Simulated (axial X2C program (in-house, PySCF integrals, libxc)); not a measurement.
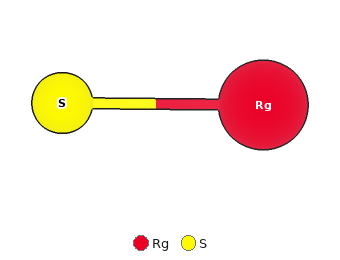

**Figure 1.** The molecule at the reference distance of 2.124 Å.

## Run report: RgS, relativistic diatomic calculation

- system: RgS. The reference is closed-shell RgS⁺; the roots are the vertical energy changes on adding an electron to it, which gives states of RgS. The distance is the PBE0 minimum at charge 0.
- method: EOM-EA-CCSD, two-component X2C with atomic mean-field Coulomb and Gaunt terms, Rg dyall-acv3z, S dyall-av3z (cores contracted) (axial X2C program (in-house, PySCF integrals, libxc))

Results in brief:

```tsv
quantity	value
outcome	converged
HF energy of the reference RgS⁺	−46485.36087 hartree
MP2 energy of the reference RgS⁺	−46485.92251 hartree
CCSD energy of the reference RgS⁺ (with the MP2 share of the virtual spinors left out of the coupled-cluster step)	−46485.91126 hartree
CCSD(T) energy of the reference RgS⁺	−46485.93411 hartree
T1 diagnostic (spinor form; for a closed shell √2 times the usual value)	0.050
hardware	1 thread of Arm Neoverse N1, 16 GiB of memory available, shared host
wall time	50 s
peak memory	1.1 GiB
```

Input file:
```
{"zs": [111, 16], "q": 0, "bas": ["dyall-acv3z", "dyall-av3z"], "r0": 2.1, "eom": "ea", "thr": -2.0, "nmax": 92, "grid": [1, 0.96, 1.045, 0.92, 1.09, 1.15]}
```

The line is the task of a batch: nuclear charges, charge, bases, a first guess of the distance and further settings. This report covers the levels named above. The log is that of the reference distance 2.124 Å.

Launched within a batch (the task file carries these settings):
```bash
python <driver script> task.json out
```

The program's output:
```
two-component X2C + atomic mean field  HF
basis functions 285  fitting functions 1300  grid points 5078
iter        total energy     max residual
   1     -46485.301094316     2.86e+00
   2     -46485.356612433     1.39e-02
   3     -46485.358688998     2.67e-03
   4     -46485.359512318     1.94e-03
   5     -46485.359844992     2.10e-03
   6     -46485.360212924     1.38e-03
   7     -46485.360622675     9.45e-04
   8     -46485.360836950     3.36e-04
   9     -46485.360864933     2.45e-04
  10     -46485.360870161     6.01e-05
  11     -46485.360871147     2.05e-05
  12     -46485.360871217     6.46e-06
  13     -46485.360871225     3.66e-06
  14     -46485.360871226     1.63e-06
converged
one-electron -63299.62594762  Coulomb 17150.03410907  exact exchange -717.82989765  xc functional 0.00000000  nuclear repulsion 442.47585998  atomic mean-field constant -60.41499500
correlated 16  virtual 332  natural virtual 92  E(MP2) -0.561637628  MP2 remainder -0.095225061
iter   CCSD correlation   residual
   1     -0.425308900   2.46e-01
   2     -0.446310390   1.22e-01
   3     -0.453772981   5.20e-02
   4     -0.454546645   2.57e-02
   5     -0.455083459   1.37e-02
   6     -0.455138666   6.00e-03
   7     -0.455138350   3.11e-03
   8     -0.455173018   1.73e-03
   9     -0.455152410   1.07e-03
  10     -0.455163482   6.67e-04
  11     -0.455154406   3.99e-04
  12     -0.455159644   2.21e-04
  13     -0.455158828   1.15e-04
  14     -0.455159982   6.27e-05
  15     -0.455160085   3.67e-05
  16     -0.455159762   2.26e-05
  17     -0.455159526   1.30e-05
  18     -0.455159394   7.98e-06
  19     -0.455159213   5.35e-06
  20     -0.455159257   3.08e-06
  21     -0.455159200   2.06e-06
  22     -0.455159221   1.37e-06
  23     -0.455159207   9.12e-07
(T) -0.022855916850785134  T1 0.0499  D1 0.1056  max T2 0.125
EOM-EA-CCSD roots
2*Omega      energy/Eh   energy/eV  one-particle weight
    1      -0.29110858     -7.9215      0.942
    1      -0.17664891     -4.8069      0.088
    1      -0.16174474     -4.4013      0.785
    1      -0.13889839     -3.7796      0.027
    1      -0.10046437     -2.7338      0.950
    3      -0.32743144     -8.9099      0.938
    3      -0.15344052     -4.1753      0.014
    3      -0.12256524     -3.3352      0.085
    3      -0.11956731     -3.2536      0.854
    5      -0.12248878     -3.3331      0.000
    5      -0.08713603     -2.3711      0.000
    7      -0.10206735     -2.7774      0.000
```

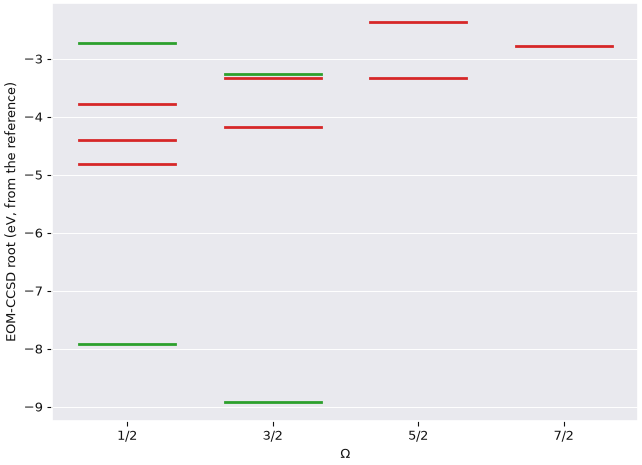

**Figure 2.** EOM-CCSD roots by Ω at 2.12 Å; roots whose one-particle weight is under 0.8 have the second colour. The lowest has Ω = 3/2 and lies at −8.910 eV, with one-particle weight 0.94. 8 of the 12 roots are less well described at this level.
